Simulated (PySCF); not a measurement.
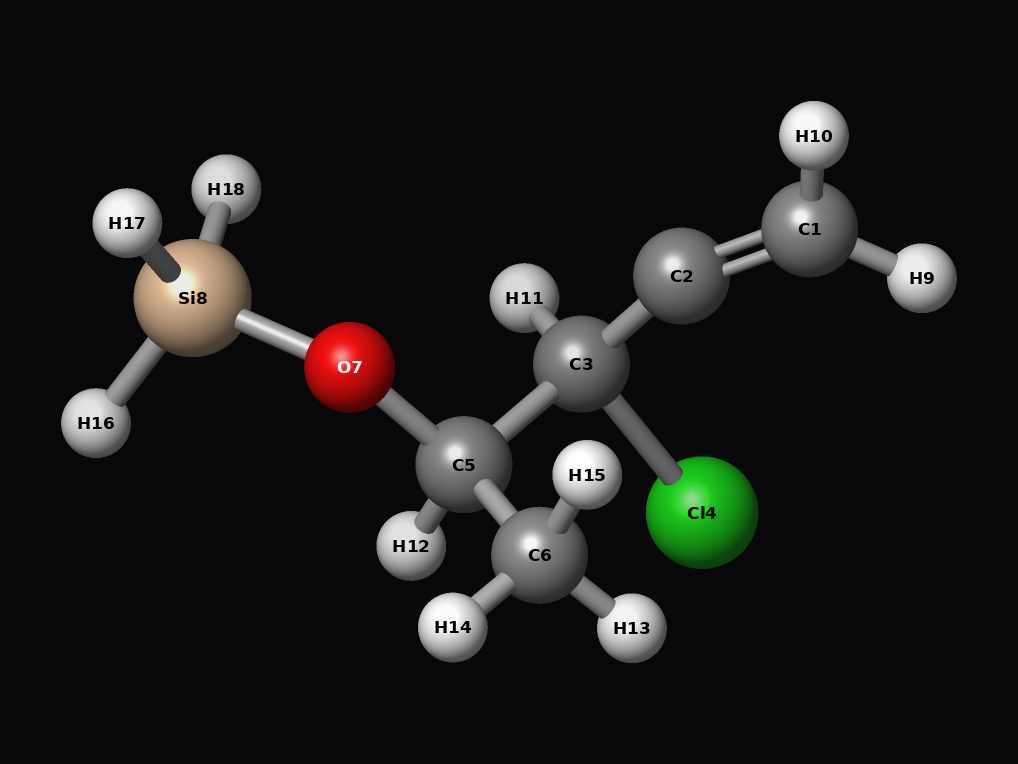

State: neutral, doublet. The computed structure is the end point of a GFN2-xTB optimisation. No frequency run is at hand to confirm it as a minimum. Method: UKS B3LYP, pcH-1 on C Cl H O Si, non-relativistic (PySCF 2.14.0). Fermi-contact and spin-dipolar terms alone, no spin-orbit part.

> Which nucleus has the largest dipolar (anisotropic) hyperfine coupling?

13C at C2: principal values −73.6, −56.8, 130.4 MHz.

List the isotropic and dipolar parts for the nuclei with the largest dipolar parts, one of each equivalent set.

```
atom  isotope  a_iso (MHz)   dipolar part (MHz)
  C2      13C        119.9  −73.6, −56.8, 130.4
 Cl4     35Cl         44.5   −44.6, −43.3, 87.8
  C1      13C        −36.3     −14.1, 3.1, 11.0
 H11       1H         20.8      −7.6, −2.0, 9.6
 H10       1H        128.8      −5.1, −3.8, 9.0
  C3      13C         55.4      −7.5, −0.4, 7.8
  H9       1H        163.2      −4.3, −1.9, 6.3
 H15       1H          0.1      −3.4, −2.6, 6.0
```

The geometry is semi-empirical. Around Si such bond lengths and angles can be off by a tenth of an ångström or more and by several degrees, and values that hang on the shape move with them.

Time and hardware: the PySCF run behind this (18 atoms in its input) took 2.2 min of wall time on one thread of Arm Neoverse V2, with a peak memory of 1.1 GiB. The host was shared, so the time is rough.
